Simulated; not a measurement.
# MnV2: a trial structure relaxed

Where does MnV2 go from the start given, fluorite type (Fm-3m, No. 225)?

Method: DFT PBE, scalar-relativistic, plane waves, PAW.

1 further run of the same task is left out (it didn't finish).

**1. The structure to begin with**

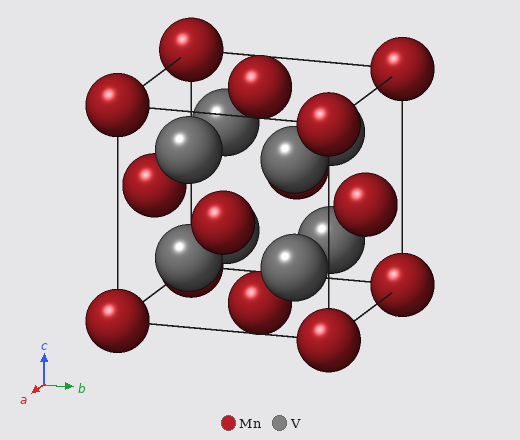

The starting structure, seen slightly off an axis (manganese red, vanadium grey). Atoms on the faces are drawn again on the opposite ones. The cell drawn here is the conventional one.

Structure file:

```
CELL_PARAMETERS angstrom
0.00000 2.66856 2.66856
2.66856 0.00000 2.66856
2.66856 2.66856 0.00000
ATOMIC_POSITIONS crystal
Mn 0.00000 0.00000 0.00000
V 0.25000 0.25000 0.25000
V 0.75000 0.75000 0.75000
```

**2. Probe: one point at the start**

input.yaml

```yaml
crystal:
  lattice:
    - [0.0, 2.6685550408, 2.6685550408]
    - [2.6685550408, 0.0, 2.6685550408]
    - [2.6685550408, 2.6685550408, 0.0]
  atoms:
    - { symbol: Mn, position: [0.0, 0.0, 0.0], spin: 4.0 }
    - { symbol: V, position: [0.25, 0.25, 0.25], spin: 2.0 }
    - { symbol: V, position: [0.75, 0.75, 0.75], spin: 2.0 }
basis:
  ecutwfc: 420
kpoints:
  mp_grid: { grid: [6, 6, 6] }
hamiltonian:
  xc: pbe
scf:
  occupations: { method: gaussian, width: 0.1 }
  lower_state_search: "off"
output:
  forces: true
  stress: true
  eigenvalues: true
  populations: true
magnetization:
  spin_polarized: true
```

Command:

```sh
$ dft run input.yaml --threads 1 --pin off --max-ram 2560MiB --backend cpu --events-out ev --progress --plain --runs-dir out
```

Output (excerpt; [...] marks lines left out):

```text
Warning: RAYON_NUM_THREADS=1 ignored (pool sized by the plan → 1); use --threads N
[...]
Pseudopotentials: kind: paw
Pseudopotential: Mn, paw, valence charge 15, recommended cutoff 420 eV (normal), Mn.paw
Pseudopotential: V, paw, valence charge 13, recommended cutoff 420 eV (normal), V.paw
Functional definition: PBE
[...]
Crystal: 3 atoms, lattice volume = 38.007 Å³
Basis set: ecut = 420 eV, 725 PW (Γ), exchange–correlation on 54×54×54 points (8 copies of the dense FFT grid, shifted against one another)
Bands: 30, of which v1, the nominal top of the filled ones, is band 21 counted from 1 (20 counted from 0)
Symmetry: 48 space group operations
Space group: Fm-3m (ITA 225), of the structure as read, at distance tolerance 3.4e-5 Å
Magnetic group: BNS 225.116 (UNI 1618), of the structure as read, at distance tolerance 3.4e-5 Å
k-points: 16 of 216
[...]
Starting moments: Σ|m| = 8 μB on 3 of 3 sites
[...]
SCF iter   1: F=—  HF=-9719.945637 eV  |F-HF|=—  |Δ(HF+E_count)|=         —  Δρ=2.19e-1 (↑1.85e-1 ↓2.19e-1)  dr2=1.43e1  dr2_m=1.19e1  M=2.611 μB ∫|m|=2.614 μB  β_m=0.30  ethr=3.10e-3  ⟨swp⟩=3.5  Hψ=3057  notcnv=0
[...]
spin=Collinear: Kerker preconditioning applied to the charge; magnetization (m = ρ↑ − ρ↓) channel mixes plain (no charge-response kernel on spin).
[...]
spin-set hold released at iteration 7 (site moments contracting): the magnetisation degrees of freedom join the quasi-Newton model from the next iteration; the mixer history was flushed
[...]
SCF iter  19: F=-9722.138874 eV  HF=-9722.138874 eV  |F-HF|=1.26e-10  |Δ(HF+E_count)|=  7.28e-12  Δρ=4.12e-7 (↑4.12e-7 ↓2.40e-7)  dr2=1.43e-10  dr2_m=4.60e-12  M=0.000 μB ∫|m|=0.000 μB  ethr=2.79e-12  ⟨swp⟩=1.0  Hψ=2219  notcnv=0
WARN: the starting moments were not kept: the SCF closed with an absolute magnetisation of 4.9e-6 μB, where they sum to 8 μB in size (3 sites). That is at most 0.1 of that sum. Measured as dr2_m measures the in/out step, that magnetisation stands 8.1e-12 eV from none, at or under the [...]
SCF converged after 19 iterations
Magnetization: 0.0000 μB (20.5000 up, 20.5000 down)
Absolute magnetization: 0.0000 μB (∫|ρ↑−ρ↓|, with the PAW one-centre terms)
Spin contamination: 0.0000 ħ² per cell (⟨S²⟩ above its minimum at these occupations)
Per-site moments (μB) at R_I (Å): [(-1.9452746727282123e-6, 0.9533025384010502), (1.0537077581269666e-6, 0.9533025384010504), (1.0537077582313892e-6, 0.9533025384010502)]
Free energy (F): -9722.138874 eV
[...]
E sigma→0 (E₀):  -9722.135170 eV
Entropy (-TS):   -0.007406 eV (-2.469 meV/atom)
Fermi energy:    17.590386 eV
[...]
--- Forces (eV/Å), atoms counted from 1 ---
  atom   1  Mn    -0.00000000     0.00000000     0.00000000
  atom   2  V     -0.00000000     0.00000000    -0.00000000
  atom   3  V      0.00000000    -0.00000000     0.00000000
[...]
--- Stress (GPa, compression-positive) ---
       27.144427      -0.000000      -0.000000
        0.000000      27.144427       0.000000
        0.000000       0.000000      27.144427
  P = ⅓ Tr σ = 27.1444 GPa (271.444 kbar)
--- Band table (eV; the first three rows and the last of 32) ---
[...]
--- Löwdin populations: 3 sites ---
  site symbol       q [e]    m [muB]
     0     Mn     15.0578    -0.0000
     1      V     12.8206     0.0000
     2      V     12.8206     0.0000
  spilling = 0.007338 (of n_electrons = 41.000000)
```

Run time: 4.8 s. Hardware: 1 thread of Arm Neoverse V2, shared host; peak memory 0.31 GiB.

Per atom:

```tsv
atom	Löwdin electrons
Mn1	15.06
V2	12.82
V3	12.82
```

The Löwdin counts miss 0.30 of the 41 electrons, which the atomic orbitals do not span, so they are no charges.

From the probe: pressure 27.1 GPa, largest force 0.00 eV/Å, gap on this mesh none (metal). Stress or forces are large, so a loose relaxation on a coarse mesh comes first.

**3. Rough relaxation on the coarse mesh**

input.yaml

```yaml
crystal:
  lattice:
    - [0.0, 2.6685550408, 2.6685550408]
    - [2.6685550408, 0.0, 2.6685550408]
    - [2.6685550408, 2.6685550408, 0.0]
  atoms:
    - { symbol: Mn, position: [0.0, 0.0, 0.0] }
    - { symbol: V, position: [0.25, 0.25, 0.25] }
    - { symbol: V, position: [0.75, 0.75, 0.75] }
basis:
  ecutwfc: 420
kpoints:
  mp_grid: { grid: [6, 6, 6] }
hamiltonian:
  xc: pbe
scf:
  occupations: { method: gaussian, width: 0.1 }
  lower_state_search: "off"
output:
  forces: true
  stress: true
  eigenvalues: true
relax:
  adjacent_minimum: "off"
  f_tol: 0.04
  max_steps: 70
  cell: { stress_tol: 0.4 }
```

Command:

```sh
$ dft run input.yaml --threads 1 --pin off --max-ram 2560MiB --backend cpu --events-out ev --progress --plain --runs-dir out
```

Output:

```text
Warning: RAYON_NUM_THREADS=1 ignored (pool sized by the plan → 1); use --threads N
Engine: dft, aarch64-unknown-linux-gnu
[... 4 set-up lines as earlier in the session ...]
  parameter kappa = 0.804
  parameter beta = 0.06672455060314922
  exchange = pbe_x(kappa = kappa, mu = beta*pi^2/3)
  correlation = pbe_c(beta = beta)
Crystal: 3 atoms, lattice volume = 38.007 Å³
Basis set: ecut = 420 eV, 725 PW (Γ), exchange–correlation on 54×54×54 points (8 copies of the dense FFT grid, shifted against one another)
Bands: 25, of which v1, the nominal top of the filled ones, is band 21 counted from 1 (20 counted from 0)
[... 2 set-up lines as earlier in the session ...]
k-points: 16 of 216
Non-local potential: Mn, projectors of the file, l = 0: 3, l = 1: 2, l = 2: 3, l = 3: 1
Non-local potential: V, projectors of the file, l = 0: 3, l = 1: 2, l = 2: 3, l = 3: 1
PAW form: soft (Blöchl's): semilocal exchange-correlation on the pseudo side does not see the compensation charge
PAW one-centre angular grid: Mn, 590 points (default); XC on 64 Gauss nodes
PAW one-centre angular grid: V, 590 points (default); XC on 64 Gauss nodes
Initial density: superposition of atomic densities (neutral atoms: chi_scale 0, normalization atom), corrected by the library's trained network
Initial wavefunctions: pseudopotential atomic-orbital guess
Functional: x = pbe(κ = 0.804, μ = 0.2195149727645171), c = pbe(β = 0.06672455060314922)
SCF iter   1: F=—  HF=-9722.151842 eV  |F-HF|=—  |Δ(HF+E_count)|=         —  Δρ=1.96e-2  dr2=1.77e-1  ethr=1.77e-3  ⟨swp⟩=3.9  Hψ=1334  notcnv=0
preconditioner: auto → none  [insulator: Δε(μ)=0.180 eV  Ē_g=3.510 eV  σ=0.100 eV  W_gap=0.76  n_scr=14 (ndim 8)  ℏωp=24.8 eV  f_vac=0.000  D(μ)=1.42/eV (n_scr^D=14)  ε∞_Penn≈51.0]
SCF iter   2: F=—  HF=-9722.139249 eV  |F-HF|=—  |Δ(HF+E_count)|=   1.26e-2  Δρ=2.95e-3  dr2=2.19e-3  ethr=4.33e-4  ⟨swp⟩=2.0  Hψ=555  notcnv=0  defer=1
SCF iter   3: F=—  HF=-9722.138894 eV  |F-HF|=—  |Δ(HF+E_count)|=   3.55e-4  Δρ=1.00e-3  dr2=2.20e-4  ethr=5.34e-6  ⟨swp⟩=2.8  Hψ=723  notcnv=0  defer=1
SCF iter   4: F=—  HF=-9722.138881 eV  |F-HF|=—  |Δ(HF+E_count)|=   1.29e-5  Δρ=4.71e-4  dr2=4.82e-5  ethr=5.36e-7  ⟨swp⟩=3.0  Hψ=733  notcnv=0  defer=1
SCF iter   5: F=—  HF=-9722.138873 eV  |F-HF|=—  |Δ(HF+E_count)|=   7.52e-6  Δρ=6.17e-5  dr2=8.60e-7  ethr=1.18e-7  ⟨swp⟩=2.0  Hψ=523  notcnv=0  defer=1
SCF iter   6: F=-9722.138874 eV  HF=-9722.138874 eV  |F-HF|=1.24e-9  |Δ(HF+E_count)|=   2.24e-7  Δρ=5.14e-6  dr2=5.06e-9  ethr=2.44e-10  ⟨swp⟩=5.4  Hψ=1736  notcnv=0
SCF 1 converged in 6 iterations: F = -9722.138874 eV  dr2 = 5.06e-9
relax step   1: F+E_penalty+E_count = -9722.13887356 eV  Δ(F+E_penalty+E_count) = +0.000e0 eV  max|allowed force component| = 3.084e-17 eV/Å  Δτ_max = 0.0000 Å  P = +27.144 GPa  Ω = 38.007 Å³  (6 SCF iters, dr2 threshold 1.00e-7 eV, accepted)
Crystal: 3 atoms, lattice volume = 41.297 Å³
Basis set: ecut = 420 eV, 869 PW (Γ), exchange–correlation on 54×54×54 points (8 copies of the dense FFT grid, shifted against one another)
Initial density: handed on by an earlier stage of this run
Initial wavefunctions: those handed on with the density
iter 1 solved again at ethr=3.39e-4 eV; its pass at ethr=3.10e-3 eV (dr2=1.39e-1 eV) is discarded
SCF iter   1: F=—  HF=-9722.487087 eV  |F-HF|=—  |Δ(HF+E_count)|=         —  Δρ=1.53e-2  dr2=1.36e-1  ethr=3.39e-4  ⟨swp⟩=1.0  Hψ=2189  notcnv=0
preconditioner: auto → none  [insulator: Δε(μ)=0.219 eV  Ē_g=3.177 eV  σ=0.100 eV  W_gap=0.85  n_scr=14 (ndim 8)  ℏωp=23.8 eV  f_vac=0.000  D(μ)=1.26/eV (n_scr^D=14)  ε∞_Penn≈57.2]
SCF iter   2: F=—  HF=-9722.479337 eV  |F-HF|=—  |Δ(HF+E_count)|=   7.75e-3  Δρ=2.71e-3  dr2=3.40e-3  ethr=3.31e-4  ⟨swp⟩=1.9  Hψ=446  notcnv=0
SCF iter   3: F=—  HF=-9722.479504 eV  |F-HF|=—  |Δ(HF+E_count)|=   1.68e-4  Δρ=7.11e-4  dr2=1.02e-4  ethr=8.30e-6  ⟨swp⟩=1.9  Hψ=675  notcnv=0
SCF iter   4: F=—  HF=-9722.479609 eV  |F-HF|=—  |Δ(HF+E_count)|=   1.05e-4  Δρ=1.46e-4  dr2=5.11e-6  ethr=2.48e-7  ⟨swp⟩=2.0  Hψ=728  notcnv=0
SCF iter   5: F=—  HF=-9722.479612 eV  |F-HF|=—  |Δ(HF+E_count)|=   2.81e-6  Δρ=1.75e-4  dr2=9.10e-6  ethr=1.25e-8  ⟨swp⟩=2.1  Hψ=725  notcnv=0
SCF iter   6: F=-9722.479609 eV  HF=-9722.479609 eV  |F-HF|=7.94e-8  |Δ(HF+E_count)|=   2.46e-6  Δρ=1.56e-5  dr2=8.56e-8  ethr=7.32e-10  ⟨swp⟩=4.7  Hψ=2089  notcnv=0
SCF 2 converged in 6 iterations: F = -9722.479609 eV  dr2 = 8.56e-8
relax step   2: F+E_penalty+E_count = -9722.47960900 eV  Δ(F+E_penalty+E_count) = -3.407e-1 eV  max|allowed force component| = 1.943e-16 eV/Å  Δτ_max = 0.0000 Å  P = +7.456 GPa  Ω = 41.297 Å³  energy of the carried Pulay correction = -1.707e-3 eV  (6 SCF iters, dr2 threshold 3.00e-7 eV, accepted)
Crystal: 3 atoms, lattice volume = 42.695 Å³
iter 1 solved again at ethr=5.96e-5 eV; its pass at ethr=3.10e-3 eV (dr2=2.44e-2 eV) is discarded
SCF iter   1: F=—  HF=-9722.517022 eV  |F-HF|=—  |Δ(HF+E_count)|=         —  Δρ=6.23e-3  dr2=2.38e-2  ethr=5.96e-5  ⟨swp⟩=1.2  Hψ=2181  notcnv=0
preconditioner: auto → none  [insulator: Δε(μ)=0.199 eV  Ē_g=3.081 eV  σ=0.100 eV  W_gap=0.84  n_scr=14 (ndim 8)  ℏωp=23.4 eV  f_vac=0.000  D(μ)=1.38/eV (n_scr^D=14)  ε∞_Penn≈58.8]
SCF iter   2: F=—  HF=-9722.515512 eV  |F-HF|=—  |Δ(HF+E_count)|=   1.51e-3  Δρ=1.19e-3  dr2=6.98e-4  ethr=5.80e-5  ⟨swp⟩=1.6  Hψ=422  notcnv=0
SCF iter   3: F=—  HF=-9722.515476 eV  |F-HF|=—  |Δ(HF+E_count)|=   3.53e-5  Δρ=3.44e-4  dr2=2.82e-5  ethr=1.70e-6  ⟨swp⟩=2.0  Hψ=690  notcnv=0
SCF iter   4: F=—  HF=-9722.515495 eV  |F-HF|=—  |Δ(HF+E_count)|=   1.87e-5  Δρ=2.29e-4  dr2=1.39e-5  ethr=6.88e-8  ⟨swp⟩=2.1  Hψ=730  notcnv=0
iter 5 did not close the SCF: its close was put off for the readings that it lacked (scf_convergence_deferred on its scf_iter line)
SCF iter   5: F=-9722.515496 eV  HF=-9722.515496 eV  |F-HF|=1.73e-8  |Δ(HF+E_count)|=   1.08e-6  Δρ=3.27e-5  dr2=2.09e-7  ethr=3.39e-8  ⟨swp⟩=2.0  Hψ=536  notcnv=0
SCF iter   6: F=-9722.515496 eV  HF=-9722.515496 eV  |F-HF|=1.52e-8  |Δ(HF+E_count)|=   5.14e-8  Δρ=6.13e-6  dr2=9.50e-9  ethr=5.09e-10  ⟨swp⟩=3.7  Hψ=1791  notcnv=0
SCF 3 converged in 6 iterations: F = -9722.515496 eV  dr2 = 9.50e-9
relax step   3: F+E_penalty+E_count = -9722.51549630 eV  Δ(F+E_penalty+E_count) = -3.589e-2 eV  max|allowed force component| = 1.110e-16 eV/Å  Δτ_max = 0.0000 Å  P = +1.090 GPa  Ω = 42.695 Å³  energy of the carried Pulay correction = -2.391e-3 eV  (6 SCF iters, dr2 threshold 3.00e-7 eV, accepted)
Crystal: 3 atoms, lattice volume = 42.965 Å³
iter 1 solved again at ethr=1.79e-6 eV; its pass at ethr=3.10e-3 eV (dr2=7.34e-4 eV) is discarded
SCF iter   1: F=—  HF=-9722.516311 eV  |F-HF|=—  |Δ(HF+E_count)|=         —  Δρ=1.18e-3  dr2=8.52e-4  ethr=1.79e-6  ⟨swp⟩=2.1  Hψ=2103  notcnv=0
preconditioner: auto → none  [insulator: Δε(μ)=0.188 eV  Ē_g=3.071 eV  σ=0.100 eV  W_gap=0.81  n_scr=14 (ndim 8)  ℏωp=23.4 eV  f_vac=0.000  D(μ)=1.43/eV (n_scr^D=14)  ε∞_Penn≈58.8]
SCF iter   2: F=—  HF=-9722.516262 eV  |F-HF|=—  |Δ(HF+E_count)|=   4.94e-5  Δρ=2.56e-4  dr2=3.74e-5  ethr=1.79e-6  ⟨swp⟩=1.7  Hψ=429  notcnv=0
SCF iter   3: F=—  HF=-9722.516257 eV  |F-HF|=—  |Δ(HF+E_count)|=   4.67e-6  Δρ=9.11e-5  dr2=3.39e-6  ethr=9.12e-8  ⟨swp⟩=2.0  Hψ=549  notcnv=0
SCF iter   4: F=—  HF=-9722.516257 eV  |F-HF|=—  |Δ(HF+E_count)|=   4.12e-7  Δρ=5.67e-5  dr2=1.30e-6  ethr=8.26e-9  ⟨swp⟩=2.0  Hψ=661  notcnv=0
SCF iter   5: F=—  HF=-9722.516257 eV  |F-HF|=—  |Δ(HF+E_count)|=   6.56e-8  Δρ=2.47e-5  dr2=3.28e-7  ethr=3.17e-9  ⟨swp⟩=1.8  Hψ=492  notcnv=0
SCF iter   6: F=-9722.516257 eV  HF=-9722.516257 eV  |F-HF|=1.06e-9  |Δ(HF+E_count)|=   1.49e-8  Δρ=2.23e-6  dr2=1.33e-9  ethr=7.32e-10  ⟨swp⟩=3.8  Hψ=1184  notcnv=0
SCF 4 converged in 6 iterations: F = -9722.516257 eV  dr2 = 1.33e-9
relax step   4: F+E_penalty+E_count = -9722.51625737 eV  Δ(F+E_penalty+E_count) = -7.611e-4 eV  max|allowed force component| = 1.002e-16 eV/Å  Δτ_max = 0.0000 Å  P = -0.026 GPa  Ω = 42.965 Å³  energy of the carried Pulay correction = -2.520e-3 eV  (6 SCF iters, dr2 threshold 3.00e-7 eV, accepted)
Initial wavefunctions: pseudopotential atomic-orbital guess (no wavefunctions were taken with the density)
iter 1 solved again at ethr=8.77e-8 eV; its pass at ethr=3.10e-3 eV (dr2=3.59e-5 eV) is discarded
SCF iter   1: F=—  HF=-9722.520078 eV  |F-HF|=—  |Δ(HF+E_count)|=         —  Δρ=3.92e-4  dr2=2.99e-6  ethr=8.77e-8  ⟨swp⟩=3.1  Hψ=2502  notcnv=0
preconditioner: auto → none  [insulator: Δε(μ)=0.187 eV  Ē_g=3.073 eV  σ=0.100 eV  W_gap=0.81  n_scr=14 (ndim 8)  ℏωp=23.4 eV  f_vac=0.000  D(μ)=1.44/eV (n_scr^D=14)  ε∞_Penn≈58.8]
SCF iter   2: F=—  HF=-9722.520199 eV  |F-HF|=—  |Δ(HF+E_count)|=   1.21e-4  Δρ=2.01e-4  dr2=1.24e-6  ethr=7.28e-9  ⟨swp⟩=2.0  Hψ=514  notcnv=0
SCF iter   3: F=—  HF=-9722.520237 eV  |F-HF|=—  |Δ(HF+E_count)|=   3.79e-5  Δρ=5.09e-5  dr2=8.37e-7  ethr=3.02e-9  ⟨swp⟩=2.1  Hψ=594  notcnv=0
iter 4 did not close the SCF: its close was put off for the readings that it lacked (scf_convergence_deferred on its scf_iter line)
SCF iter   4: F=-9722.520236 eV  HF=-9722.520236 eV  |F-HF|=2.99e-8  |Δ(HF+E_count)|=   1.98e-7  Δρ=5.44e-6  dr2=1.26e-9  ethr=2.04e-9  ⟨swp⟩=2.6  Hψ=652  notcnv=0
iter 5 did not close the SCF: its close was put off for the readings that it lacked (scf_convergence_deferred on its scf_iter line)
SCF iter   5: F=-9722.520236 eV  HF=-9722.520236 eV  |F-HF|=1.56e-9  |Δ(HF+E_count)|=   2.86e-8  Δρ=1.27e-6  dr2=6.07e-11  ethr=3.08e-12  ⟨swp⟩=2.1  Hψ=648  notcnv=0
SCF iter   6: F=-9722.520236 eV  HF=-9722.520236 eV  |F-HF|=9.09e-12  |Δ(HF+E_count)|=   1.56e-9  Δρ=1.49e-7  dr2=3.55e-12  ethr=1.00e-12  ⟨swp⟩=2.0  Hψ=1178  notcnv=0
SCF 5 converged in 6 iterations: F = -9722.520236 eV  dr2 = 3.55e-12
relax step   5: F+E_penalty+E_count = -9722.52023637 eV  Δ(F+E_penalty+E_count) = -3.979e-3 eV  max|allowed force component| = 9.098e-17 eV/Å  Δτ_max = 0.0000 Å  P = +0.138 GPa  Ω = 42.965 Å³  stress off target by 1.38e-1 GPa  SCF on the basis re-selected at this cell (its energy is not comparable with the rows above)  (6 SCF iters)
basis re-selected at this cell: Δ(F+E_penalty+E_count) = -3.979e-3 eV, ΔP = +0.164 GPa vs the last step (what re-selecting the basis moved, of the pressure what is left beyond the Pulay correction that the steps carried, after the strain that the cell walked since its last selection, with what the two solves' SCF thresholds leave and, on support functions, any second-order correction that the steps lacked; it is no measure of the basis error at this ecutwfc). This SCF's stress stands 1.38e-1 GPa from its target on what of the cell is left free (relax.cell.stress_tol is 4.00e-1 GPa) and its largest allowed force component is 9.10e-17 eV/Å (relax.f_tol is 4.00e-2 eV/Å): within both
SCF converged after 6 iterations
Free energy (F): -9722.520236 eV
Harris-Foulkes:  -9722.520236 eV  (|F-HF|=9.09e-12)
Internal energy: -9722.513048 eV  (E = F + TS)
E sigma→0 (E₀):  -9722.516642 eV
Entropy (-TS):   -0.007188 eV (-2.396 meV/atom)
Fermi energy:    15.186017 eV
--- Per-component energies (eV) ---
  E_band       = -564.995259
  E_kinetic    = 981.161020
  E_local      = -4119.967169  (includes V_loc(G=0)·N_el)
  E_nonlocal   = 147.012853
  E_hartree    = 1797.258753
  E_xc         = -375.584997
  E_vxc        = -477.650375  (∫ρ·V_xc dr)
  E_paw        = -3522.668772  (= ΣΔE_a)
  E_vpaw       = -690.069587  (= ΣTr[D̂ρ^β])
  E_aug_tail   = 0.000508  (compensation charges beyond the density's cutoff)
  E_ewald      = -4629.725244
  E_smearing   = -0.007188  (= −TS)
  E_closure    = 0.000000  (closes the sum)
  Σ components = -9722.520236   (vs F -9722.520236, Δ=0.00e0)
--- Forces (eV/Å), atoms counted from 1 ---
  atom   1  Mn     0.00000000    -0.00000000     0.00000000
  atom   2  V      0.00000000     0.00000000    -0.00000000
  atom   3  V      0.00000000    -0.00000000     0.00000000
  max |Σ_I F_I| component: 1.85e-17 eV/Å
--- Stress (GPa, compression-positive) ---
        0.138053      -0.000000       0.000000
       -0.000000       0.138053      -0.000000
        0.000000      -0.000000       0.138053
  P = ⅓ Tr σ = 0.1381 GPa (1.381 kbar)
--- Band table (eV; the first three rows and the last of 16) ---
  k-point 0: bands = ["-63.5727", "-48.9139", "-48.8006", "-32.3731", "-32.3731", "-32.3731", "-22.8461", "-22.8461", "-22.8461", "-22.5717", "-22.5717", "-22.5717", "8.5565", "12.1853", "12.1853", "13.5302", "13.5302", "13.5302", "13.8595", "13.8595", "13.8595", "16.7956", "16.7956", "17.6640", "17.6640"]
  k-point 1: bands = ["-63.5726", "-48.9068", "-48.8083", "-32.3739", "-32.3739", "-32.3723", "-22.8278", "-22.8278", "-22.8253", "-22.5986", "-22.5902", "-22.5902", "9.0195", "12.3588", "12.3588", "13.2040", "13.5311", "13.5311", "14.0080", "14.0080", "14.1067", "16.7244", "16.7244", "17.1524", "17.3387"]
  k-point 2: bands = ["-63.5722", "-48.8869", "-48.8294", "-32.3755", "-32.3755", "-32.3707", "-22.7781", "-22.7781", "-22.7770", "-22.6590", "-22.6403", "-22.6403", "10.2742", "12.8071", "12.8071", "13.0066", "13.4525", "13.4525", "13.7615", "14.4330", "14.4330", "16.2563", "16.2563", "16.4264", "16.9911"]
  k-point 15: bands = ["-63.5718", "-48.8688", "-48.8486", "-32.3803", "-32.3759", "-32.3673", "-22.9113", "-22.8719", "-22.7835", "-22.6320", "-22.5475", "-22.5311", "11.9609", "12.3062", "12.3722", "12.8243", "13.6039", "13.8371", "14.3909", "14.6721", "15.2890", "15.8895", "16.1593", "16.8139", "17.0788"]
--- Relaxed structure (4 steps of the walk, 4 accepted, 1 SCFs on fresh bases) ---
  F+E_penalty+E_count = -9722.52023637 eV   max|allowed force component| = 9.098e-17 eV/Å   (the final SCF, on the basis selected at the relaxed cell)
  cell:  # Å, volume = 42.9646 Å³
    - [-6.6876825478602e-35, 2.779885217343466, 2.779885217343466]
    - [2.779885217343466, 1.3853049469119617e-34, 2.779885217343466]
    - [2.779885217343466, 2.779885217343466, -7.961518801399364e-36]
  atoms:
    - { symbol: Mn, position: [3.829713074675262e-34, -3.1042414992664685e-34, -5.243693511374437e-35] }
    - { symbol: V, position: [0.24999999999999997, 0.24999999999999997, 0.24999999999999997] }
    - { symbol: V, position: [0.7500000000000001, 0.7500000000000001, 0.7500000000000001] }
```

It took 6.8 s on 1 thread of Arm Neoverse V2, shared host; peak memory 0.32 GiB.

Relaxation path:

| step | E - E(step 1) (eV/cell) | largest force component (eV/Å) | pressure (GPa) | volume (Å³) |
| --- | --- | --- | --- | --- |
| 1 | 0.0000 | 0.0000 | 27.14 | 38.01 |
| 2 | -0.3407 | 0.0000 | 7.46 | 41.30 |
| 3 | -0.3766 | 0.0000 | 1.09 | 42.70 |
| 4 | -0.3774 | 0.0000 | -0.03 | 42.96 |
| 5 | -0.3814 | 0.0000 | 0.14 | 42.96 |

Step 1 is the start. Step 5 repeats the geometry before it on a plane-wave basis chosen anew for that cell, so its energy need not be comparable with the rows above.

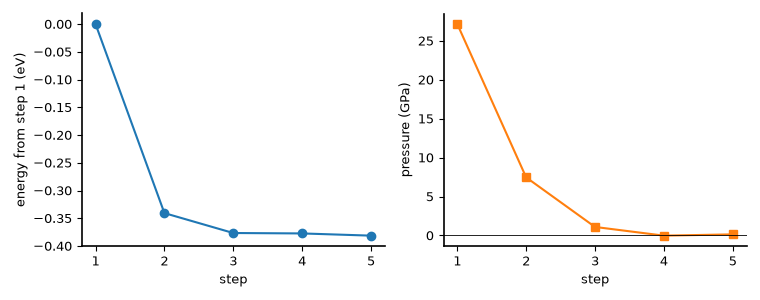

Energy and pressure along the relaxation.

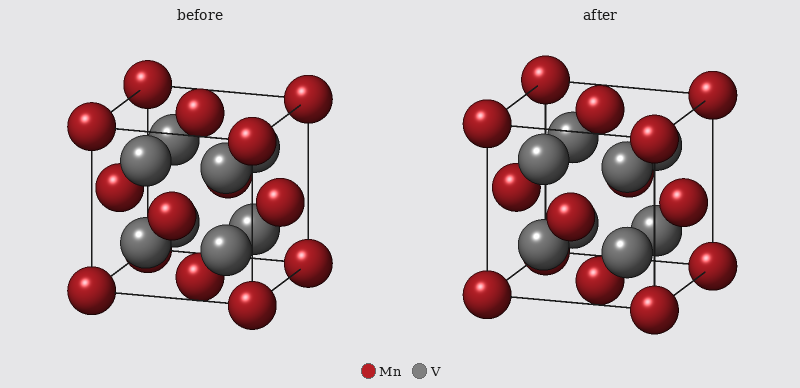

Before and after, at one scale.

Lengths and angles in the start's conventional setting:

|  | before | after | change |
| --- | --- | --- | --- |
| a (Å) | 5.337 | 5.560 | +4.2 % |
| b (Å) | 5.337 | 5.560 | +4.2 % |
| c (Å) | 5.337 | 5.560 | +4.2 % |
| volume (Å³/atom) | 12.67 | 14.32 | +13.0 % |
| shortest distance (Å) | 2.311 | 2.407 | +4.2 % |
| space group (0.01 Å) | Fm-3m | Fm-3m | same |

Forces and stress were held to the start's 48 operations: a distortion of lower symmetry was not tested.

(Part 1 of 2 ends here.)
